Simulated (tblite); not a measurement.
# Geometry relaxation of Si$_{2}$H$_{3}$Cl$_{3}$O (part 1 of 2)

- system: Si$_{2}$H$_{3}$Cl$_{3}$O, SMILES [SiH3]O[Si](Cl)(Cl)Cl
- method: GFN2-xTB geometry optimisation, gas phase (tblite 0.8.0)

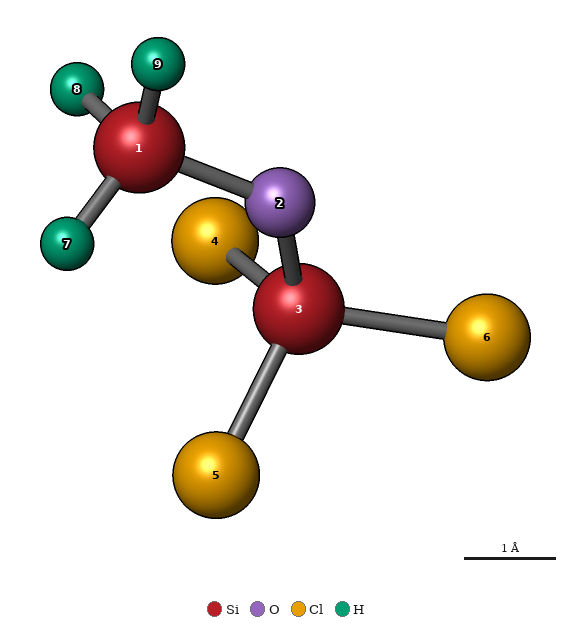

The starting structure (ball-and-stick view, seen at an oblique angle; atoms are numbered from 1 in the order of the input). Bond lengths as drawn: Cl–Si 2.12 to 2.13 Å, H–Si 1.41 to 1.43 Å and O–Si 1.76 to 1.79 Å.

## The input
```
{"job": {"kind": "relax", "xc": "GFN2-xTB", "basis": "xTB"}, "charge": 0, "multiplicity": 1}
Si    -0.550398     0.648481    -0.596237
O     -0.390323    -0.597071     0.640170
Si    -0.262600    -2.348215     0.312833
Cl     1.377805    -2.707342    -0.976354
Cl    -2.065631    -2.993648    -0.610907
Cl     0.007684    -3.389330     2.149448
H     -1.728821     0.447115    -1.343305
H      0.577014     0.584526    -1.481624
H     -0.603835     1.915276     0.013358
```

The first line tells a small driver script what to run in tblite; the rest is the geometry in Å.

Command:
```bash
OMP_NUM_THREADS=1 python <driver script> task.json out
```

## What the program printed
```
step      E/eV     max force
  0    -623.17847    2.900
  1    -623.51648    2.311
  2    -623.86587    2.775
  3    -623.97137    0.814
  4    -624.02339    0.644
  5    -624.05741    0.588
  6    -624.07608    0.476
  7    -624.12565    0.459
  8    -624.14888    0.440
  9    -624.16665    0.341
 10    -624.17728    0.358
 11    -624.18758    0.277
 12    -624.19471    0.325
 13    -624.20386    0.329
 14    -624.21386    0.300
 15    -624.22276    0.303
 16    -624.22789    0.210
 17    -624.23037    0.142
 18    -624.23291    0.163
 19    -624.23680    0.176
 20    -624.24189    0.283
 21    -624.24653    0.275
 22    -624.24967    0.162
 23    -624.25198    0.139
 24    -624.25470    0.177
 25    -624.25915    0.240
 26    -624.26451    0.268
 27    -624.26882    0.183
 28    -624.27151    0.152
 29    -624.27313    0.138
 30    -624.27476    0.136
 31    -624.27747    0.146
 32    -624.28099    0.190
 33    -624.28387    0.169
 34    -624.28504    0.081
 35    -624.28522    0.053
 36    -624.28536    0.023
 37    -624.28541    0.021
 38    -624.28550    0.021
 39    -624.28561    0.027
 40    -624.28575    0.037
 41    -624.28586    0.031
 42    -624.28591    0.013
 43    -624.28592    0.006
```

## Trajectory as extended XYZ (Å, eV, eV/Å), 44 frames, from step=0 to step=43
```
9
Properties=species:S:1:pos:R:3:forces:R:3 step=0 energy=-623.17847
Si   -0.5504    0.6485   -0.5962    0.6880  -1.6880   1.2720
O    -0.3903   -0.5971    0.6402    0.0660  -1.9080  -2.1830
Si   -0.2626   -2.3482    0.3128   -0.1920   1.5770   0.5350
Cl    1.3778   -2.7073   -0.9764   -1.1950   0.2880   0.9500
Cl   -2.0656   -2.9936   -0.6109    1.3460   0.5050   0.6880
Cl    0.0077   -3.3893    2.1494   -0.2190   0.9760  -1.4650
H    -1.7288    0.4471   -1.3433   -1.0350  -0.3980  -0.4960
H     0.5770    0.5845   -1.4816    0.5240  -0.1960  -0.2250
H    -0.6038    1.9153    0.0134    0.0170   0.8440   0.9240
9
Properties=species:S:1:pos:R:3:forces:R:3 step=1 energy=-623.51648
Si   -0.5406    0.6244   -0.5781    0.1440  -0.7820   0.6460
O    -0.3894   -0.6243    0.6090    0.0780  -1.5930  -1.6720
Si   -0.2653   -2.3257    0.3205   -0.1490   1.0630   0.3210
Cl    1.3607   -2.7032   -0.9628   -1.0630   0.2780   0.8620
Cl   -2.0464   -2.9864   -0.6011    1.1920   0.4740   0.6270
Cl    0.0046   -3.3754    2.1285   -0.1970   0.9290  -1.2740
H    -1.7436    0.4414   -1.3504   -0.3990  -0.2930  -0.0830
H     0.5845    0.5817   -1.4848    0.3430  -0.2000  -0.0560
H    -0.6036    1.9273    0.0266    0.0520   0.1250   0.6290
9
Properties=species:S:1:pos:R:3:forces:R:3 step=2 energy=-623.86587
Si   -0.5288    0.5745   -0.5377   -0.3250   0.9170  -0.9160
O    -0.3851   -0.7152    0.5123   -0.1420   2.1260  -0.0260
Si   -0.2739   -2.2629    0.3398    0.1780  -2.7170  -0.5370
Cl    1.3006   -2.6877   -0.9142   -0.4130   0.1460   0.3920
Cl   -1.9790   -2.9598   -0.5658    0.4230   0.2190   0.2760
Cl   -0.0066   -3.3233    2.0562   -0.0800   0.5690  -0.3700
H    -1.7702    0.4244   -1.3579    0.3860  -0.1970   0.4710
H     0.6049    0.5706   -1.4891   -0.1330  -0.2090   0.3910
H    -0.6009    1.9393    0.0636    0.1060  -0.8530   0.3190
9
Properties=species:S:1:pos:R:3:forces:R:3 step=3 energy=-623.97137
Si   -0.5323    0.5871   -0.5499   -0.2230   0.5420  -0.5650
O    -0.3870   -0.6851    0.5202    0.0090  -0.0890  -0.3480
Si   -0.2714   -2.2962    0.3328   -0.0020  -0.2940  -0.2690
Cl    1.3018   -2.6876   -0.9145   -0.3770   0.1220   0.3550
Cl   -1.9807   -2.9600   -0.5661    0.3930   0.1920   0.2520
Cl   -0.0064   -3.3223    2.0589   -0.0710   0.5170  -0.3300
H    -1.7649    0.4238   -1.3530    0.2010  -0.1840   0.3090
H     0.6019    0.5695   -1.4849   -0.0190  -0.1740   0.2440
H    -0.6001    1.9306    0.0640    0.0890  -0.6300   0.3510
9
Properties=species:S:1:pos:R:3:forces:R:3 step=4 energy=-624.02339
Si   -0.5344    0.5923   -0.5575   -0.1600   0.3530  -0.4100
O    -0.3872   -0.6865    0.5029    0.0110  -0.1850  -0.3000
Si   -0.2715   -2.3061    0.3284   -0.0240   0.2240  -0.2410
Cl    1.2870   -2.6833   -0.9016   -0.0910   0.0410   0.1290
Cl   -1.9648   -2.9530   -0.5568    0.0730   0.0610   0.0860
Cl   -0.0092   -3.3055    2.0437   -0.0240   0.3390  -0.0010
H    -1.7646    0.4177   -1.3478    0.1060  -0.1600   0.2180
H     0.6036    0.5645   -1.4800    0.0300  -0.1400   0.1630
H    -0.5980    1.9197    0.0761    0.0780  -0.5310   0.3560
9
Properties=species:S:1:pos:R:3:forces:R:3 step=5 energy=-624.05741
Si   -0.5385    0.6016   -0.5710   -0.0270   0.0250  -0.1490
O    -0.3874   -0.6898    0.4786   -0.0080  -0.0490  -0.2550
Si   -0.2722   -2.3100    0.3196   -0.0370   0.5750  -0.1180
Cl    1.2721   -2.6786   -0.8873    0.2760  -0.0590  -0.1620
Cl   -1.9493   -2.9456   -0.5468   -0.3170  -0.0970  -0.1190
Cl   -0.0122   -3.2829    2.0303    0.0210   0.1740   0.3150
H    -1.7640    0.4082   -1.3395   -0.0720  -0.1330   0.0630
H     0.6067    0.5568   -1.4726    0.1050  -0.0910   0.0410
H    -0.5944    1.9000    0.0963    0.0600  -0.3450   0.3830
9
Properties=species:S:1:pos:R:3:forces:R:3 step=6 energy=-624.07608
Si   -0.5407    0.6067   -0.5798    0.0480  -0.1200  -0.0320
O    -0.3877   -0.6897    0.4656   -0.0220   0.0840  -0.2150
Si   -0.2729   -2.3046    0.3137   -0.0360   0.4730  -0.0390
Cl    1.2709   -2.6778   -0.8844    0.3440  -0.0810  -0.2200
Cl   -1.9486   -2.9443   -0.5449   -0.3720  -0.1230  -0.1510
Cl   -0.0130   -3.2710    2.0303    0.0190   0.1790   0.3050
H    -1.7645    0.4023   -1.3349   -0.1710  -0.1190  -0.0250
H     0.6094    0.5522   -1.4687    0.1410  -0.0630  -0.0230
H    -0.5919    1.8859    0.1104    0.0490  -0.2290   0.4000
9
Properties=species:S:1:pos:R:3:forces:R:3 step=7 energy=-624.12565
Si   -0.5460    0.6190   -0.6078    0.2010  -0.2940   0.1780
O    -0.3896   -0.6835    0.4216   -0.0440   0.3830   0.0110
Si   -0.2758   -2.2802    0.2954   -0.0170  -0.1480   0.0940
Cl    1.2773   -2.6776   -0.8821    0.3300  -0.0960  -0.2320
Cl   -1.9569   -2.9437   -0.5431   -0.3030  -0.1100  -0.1330
Cl   -0.0152   -3.2286    2.0378   -0.0110   0.2680   0.1240
H    -1.7714    0.3810   -1.3218   -0.3870  -0.0560  -0.2410
H     0.6217    0.5368   -1.4579    0.2100   0.0290  -0.1920
H    -0.5831    1.8365    0.1653    0.0220   0.0240   0.3900
9
Properties=species:S:1:pos:R:3:forces:R:3 step=8 energy=-624.14888
Si   -0.5468    0.6236   -0.6231    0.1590  -0.1960   0.1700
O    -0.3913   -0.6747    0.3962   -0.0250   0.2330   0.1860
Si   -0.2779   -2.2679    0.2853   -0.0010  -0.3730   0.0780
Cl    1.2865   -2.6790   -0.8844    0.2050  -0.0730  -0.1540
Cl   -1.9668   -2.9451   -0.5442   -0.1660  -0.0630  -0.0790
Cl   -0.0167   -3.1981    2.0446   -0.0270   0.3100   0.0170
H    -1.7812    0.3674   -1.3174   -0.3460   0.0160  -0.2720
H     0.6324    0.5279   -1.4544    0.1900   0.0870  -0.2460
H    -0.5772    1.8056    0.2048    0.0110   0.0590   0.2990
9
Properties=species:S:1:pos:R:3:forces:R:3 step=9 energy=-624.16665
Si   -0.5457    0.6263   -0.6346    0.0410  -0.0640   0.0960
O    -0.3929   -0.6660    0.3791    0.0110  -0.1170   0.2960
Si   -0.2798   -2.2625    0.2772    0.0100  -0.3410   0.0010
Cl    1.2981   -2.6815   -0.8891    0.0390  -0.0390  -0.0480
Cl   -1.9784   -2.9474   -0.5466   -0.0100  -0.0100  -0.0190
Cl   -0.0185   -3.1660    2.0514   -0.0340   0.3100  -0.0380
H    -1.7947    0.3563   -1.3180   -0.1540   0.1060  -0.2110
H     0.6448    0.5221   -1.4558    0.0940   0.1370  -0.2290
H    -0.5719    1.7785    0.2438    0.0040   0.0170   0.1530
9
Properties=species:S:1:pos:R:3:forces:R:3 step=10 energy=-624.17728
Si   -0.5444    0.6258   -0.6372   -0.0290  -0.0480   0.0480
O    -0.3933   -0.6651    0.3785    0.0240  -0.2610   0.2440
Si   -0.2805   -2.2655    0.2739    0.0140  -0.2100  -0.0780
Cl    1.3051   -2.6838   -0.8932   -0.0590  -0.0210   0.0130
Cl   -1.9850   -2.9491   -0.5487    0.0690   0.0120   0.0080
Cl   -0.0198   -3.1465    2.0548   -0.0280   0.2700  -0.0160
H    -1.8038    0.3540   -1.3228    0.0280   0.1520  -0.1210
H     0.6521    0.5227   -1.4614   -0.0220   0.1500  -0.1560
H    -0.5696    1.7673    0.2634    0.0030  -0.0430   0.0570
9
Properties=species:S:1:pos:R:3:forces:R:3 step=11 energy=-624.18758
Si   -0.5430    0.6220   -0.6358   -0.0620  -0.0680   0.0300
O    -0.3932   -0.6701    0.3858    0.0220  -0.2610   0.0890
Si   -0.2806   -2.2738    0.2706    0.0160  -0.0360  -0.1490
Cl    1.3102   -2.6865   -0.8971   -0.1150  -0.0180   0.0440
Cl   -1.9894   -2.9507   -0.5509    0.1000   0.0090   0.0110
Cl   -0.0213   -3.1255    2.0575   -0.0120   0.1920   0.0620
H    -1.8113    0.3568   -1.3311    0.2070   0.1710  -0.0130
H     0.6575    0.5277   -1.4710   -0.1610   0.1400  -0.0430
H    -0.5681    1.7599    0.2793    0.0040  -0.1290  -0.0310
9
Properties=species:S:1:pos:R:3:forces:R:3 step=12 energy=-624.19471
Si   -0.5424    0.6169   -0.6330   -0.0500  -0.0700   0.0450
O    -0.3927   -0.6773    0.3922    0.0120  -0.1670  -0.0440
Si   -0.2804   -2.2813    0.2660    0.0160   0.0580  -0.1410
Cl    1.3115   -2.6888   -0.8990   -0.1030  -0.0320   0.0280
Cl   -1.9902   -2.9517   -0.5521    0.0760  -0.0140  -0.0080
Cl   -0.0227   -3.1072    2.0601    0.0000   0.1280   0.1220
H    -1.8133    0.3620   -1.3378    0.2790   0.1610   0.0440
H     0.6583    0.5340   -1.4788   -0.2360   0.1200   0.0330
H    -0.5670    1.7532    0.2898    0.0060  -0.1840  -0.0780
9
Properties=species:S:1:pos:R:3:forces:R:3 step=13 energy=-624.20386
Si   -0.5423    0.6089   -0.6293   -0.0100  -0.0500   0.0780
O    -0.3922   -0.6882    0.3971   -0.0020  -0.0160  -0.1860
Si   -0.2799   -2.2905    0.2568    0.0120   0.1100  -0.0470
Cl    1.3114   -2.6925   -0.9008   -0.0490  -0.0600  -0.0190
Cl   -1.9902   -2.9532   -0.5538    0.0220  -0.0540  -0.0440
Cl   -0.0247   -3.0785    2.0659    0.0090   0.0620   0.1520
H    -1.8113    0.3709   -1.3453    0.2920   0.1310   0.0780
H     0.6552    0.5439   -1.4878   -0.2800   0.0880   0.0960
H    -0.5651    1.7389    0.3046    0.0050  -0.2110  -0.1070
9
Properties=species:S:1:pos:R:3:forces:R:3 step=14 energy=-624.21386
Si   -0.5425    0.6000   -0.6250    0.0420  -0.0070   0.1000
O    -0.3918   -0.6997    0.3969   -0.0130   0.1190  -0.2750
Si   -0.2792   -2.2988    0.2450    0.0030   0.0940   0.1100
Cl    1.3106   -2.6979   -0.9032    0.0210  -0.0930  -0.0740
Cl   -1.9900   -2.9560   -0.5565   -0.0300  -0.0950  -0.0750
Cl   -0.0270   -3.0422    2.0754    0.0110   0.0120   0.1220
H    -1.8039    0.3824   -1.3519    0.2230   0.0880   0.0670
H     0.6469    0.5560   -1.4956   -0.2590   0.0540   0.1160
H    -0.5623    1.7159    0.3223    0.0030  -0.1720  -0.0920
9
Properties=species:S:1:pos:R:3:forces:R:3 step=15 energy=-624.22276
Si   -0.5423    0.5932   -0.6210    0.0730   0.0470   0.0820
O    -0.3916   -0.7080    0.3899   -0.0130   0.1590  -0.2580
Si   -0.2785   -2.3040    0.2357   -0.0080   0.0190   0.2270
Cl    1.3102   -2.7046   -0.9065    0.0560  -0.1140  -0.0970
Cl   -1.9903   -2.9603   -0.5602   -0.0390  -0.1150  -0.0790
Cl   -0.0289   -3.0075    2.0864    0.0070  -0.0140   0.0580
H    -1.7927    0.3938   -1.3557    0.0860   0.0480   0.0140
H     0.6344    0.5675   -1.4998   -0.1590   0.0310   0.0750
H    -0.5595    1.6897    0.3385   -0.0010  -0.0610  -0.0220
9
Properties=species:S:1:pos:R:3:forces:R:3 step=16 energy=-624.22789
Si   -0.5414    0.5914   -0.6188    0.0480   0.0930   0.0280
O    -0.3917   -0.7102    0.3798   -0.0010   0.0790  -0.1570
Si   -0.2784   -2.3054    0.2340   -0.0090  -0.0510   0.2030
Cl    1.3107   -2.7105   -0.9097    0.0240  -0.1100  -0.0660
Cl   -1.9910   -2.9648   -0.5635    0.0010  -0.1050  -0.0530
Cl   -0.0298   -2.9876    2.0940    0.0040  -0.0200   0.0240
H    -1.7840    0.4007   -1.3566   -0.0270   0.0320  -0.0380
H     0.6243    0.5741   -1.4999   -0.0370   0.0290   0.0000
H    -0.5576    1.6722    0.3482   -0.0040   0.0550   0.0590
9
Properties=species:S:1:pos:R:3:forces:R:3 step=17 energy=-624.23037
Si   -0.5405    0.5930   -0.6182   -0.0010   0.1150  -0.0150
O    -0.3918   -0.7099    0.3717    0.0110  -0.0140  -0.0760
Si   -0.2786   -2.3059    0.2366   -0.0020  -0.0700   0.1080
Cl    1.3114   -2.7150   -0.9122   -0.0280  -0.0970  -0.0190
Cl   -1.9914   -2.9687   -0.5659    0.0470  -0.0880  -0.0240
Cl   -0.0302   -2.9793    2.0979    0.0050  -0.0250   0.0320
H    -1.7809    0.4036   -1.3572   -0.0580   0.0360  -0.0520
H     0.6196    0.5769   -1.4996    0.0330   0.0360  -0.0460
H    -0.5568    1.6650    0.3543   -0.0050   0.1070   0.0920
9
Properties=species:S:1:pos:R:3:forces:R:3 step=18 energy=-624.23291
Si   -0.5398    0.5965   -0.6177   -0.0500   0.1150  -0.0480
O    -0.3916   -0.7104    0.3628    0.0180  -0.0890  -0.0160
Si   -0.2788   -2.3078    0.2408    0.0060  -0.0600  -0.0140
Cl    1.3114   -2.7213   -0.9149   -0.0820  -0.0840   0.0320
Cl   -1.9908   -2.9741   -0.5686    0.0880  -0.0720   0.0070
Cl   -0.0304   -2.9712    2.1025    0.0070  -0.0340   0.0570
H    -1.7794    0.4074   -1.3592   -0.0590   0.0470  -0.0450
H     0.6162    0.5806   -1.5007    0.0760   0.0470  -0.0720
H    -0.5560    1.6602    0.3625   -0.0050   0.1290   0.0990
9
Properties=species:S:1:pos:R:3:forces:R:3 step=19 energy=-624.23680
Si   -0.5393    0.6033   -0.6167   -0.0900   0.0860  -0.0700
O    -0.3909   -0.7136    0.3486    0.0200  -0.1390   0.0310
Si   -0.2789   -2.3130    0.2470    0.0170  -0.0200  -0.1660
Cl    1.3094   -2.7334   -0.9186   -0.1320  -0.0720   0.0910
Cl   -1.9876   -2.9845   -0.5728    0.1220  -0.0580   0.0450
Cl   -0.0307   -2.9580    2.1112    0.0110  -0.0480   0.0870
H    -1.7775    0.4154   -1.3638   -0.0470   0.0640  -0.0210
H     0.6114    0.5885   -1.5046    0.1050   0.0620  -0.0770
H    -0.5550    1.6552    0.3772   -0.0050   0.1240   0.0800
9
Properties=species:S:1:pos:R:3:forces:R:3 step=20 energy=-624.24189
Si   -0.5398    0.6135   -0.6147   -0.0950   0.0240  -0.0690
O    -0.3895   -0.7208    0.3287    0.0130  -0.1260   0.0470
Si   -0.2785   -2.3222    0.2536    0.0260   0.0410  -0.2780
Cl    1.3035   -2.7530   -0.9224   -0.1430  -0.0680   0.1350
Cl   -1.9801   -3.0011   -0.5783    0.1220  -0.0560   0.0790
Cl   -0.0311   -2.9394    2.1254    0.0100  -0.0570   0.0880
H    -1.7749    0.4299   -1.3716   -0.0360   0.0800   0.0170
H     0.6050    0.6024   -1.5119    0.1070   0.0790  -0.0490
H    -0.5538    1.6507    0.3986   -0.0050   0.0820   0.0310
9
Properties=species:S:1:pos:R:3:forces:R:3 step=21 energy=-624.24653
Si   -0.5411    0.6231   -0.6120   -0.0540  -0.0420  -0.0530
O    -0.3879   -0.7295    0.3098   -0.0020  -0.0420   0.0330
Si   -0.2776   -2.3318    0.2571    0.0280   0.0850  -0.2600
Cl    1.2944   -2.7740   -0.9236   -0.0850  -0.0780   0.1300
Cl   -1.9696   -3.0189   -0.5823    0.0710  -0.0700   0.0880
Cl   -0.0312   -2.9240    2.1399    0.0020  -0.0460   0.0340
H    -1.7723    0.4467   -1.3793   -0.0350   0.0860   0.0510
H     0.5993    0.6183   -1.5198    0.0800   0.0890   0.0050
H    -0.5531    1.6499    0.4176   -0.0040   0.0170  -0.0280
9
Properties=species:S:1:pos:R:3:forces:R:3 step=22 energy=-624.24967
Si   -0.5426    0.6282   -0.6105    0.0000  -0.0630  -0.0390
O    -0.3870   -0.7346    0.3000   -0.0150   0.0480   0.0130
Si   -0.2764   -2.3362    0.2565    0.0160   0.0840  -0.1380
Cl    1.2866   -2.7876   -0.9213    0.0100  -0.0940   0.0790
Cl   -1.9610   -3.0305   -0.5825   -0.0010  -0.0880   0.0720
Cl   -0.0310   -2.9207    2.1474   -0.0070  -0.0190  -0.0370
H    -1.7715    0.4583   -1.3826   -0.0440   0.0790   0.0630
H     0.5972    0.6291   -1.5238    0.0460   0.0880   0.0470
H    -0.5534    1.6538    0.4243   -0.0030  -0.0340  -0.0610
9
Properties=species:S:1:pos:R:3:forces:R:3 step=23 energy=-624.25198
Si   -0.5437    0.6302   -0.6109    0.0380  -0.0450  -0.0210
O    -0.3868   -0.7357    0.2964   -0.0200   0.0940  -0.0010
Si   -0.2754   -2.3365    0.2538   -0.0050   0.0530  -0.0010
Cl    1.2821   -2.7963   -0.9176    0.0890  -0.1030   0.0250
Cl   -1.9558   -3.0383   -0.5805   -0.0510  -0.0940   0.0530
Cl   -0.0308   -2.9239    2.1494   -0.0160   0.0120  -0.1010
H    -1.7726    0.4656   -1.3825   -0.0540   0.0680   0.0570
H     0.5980    0.6360   -1.5244    0.0220   0.0800   0.0650
H    -0.5541    1.6586    0.4236   -0.0020  -0.0650  -0.0750
```

Cost: the GFN2-xTB geometry optimisation behind this (9 atoms in its input) took 1.3 s on one thread of Arm Neoverse V2. The host was shared with other jobs.
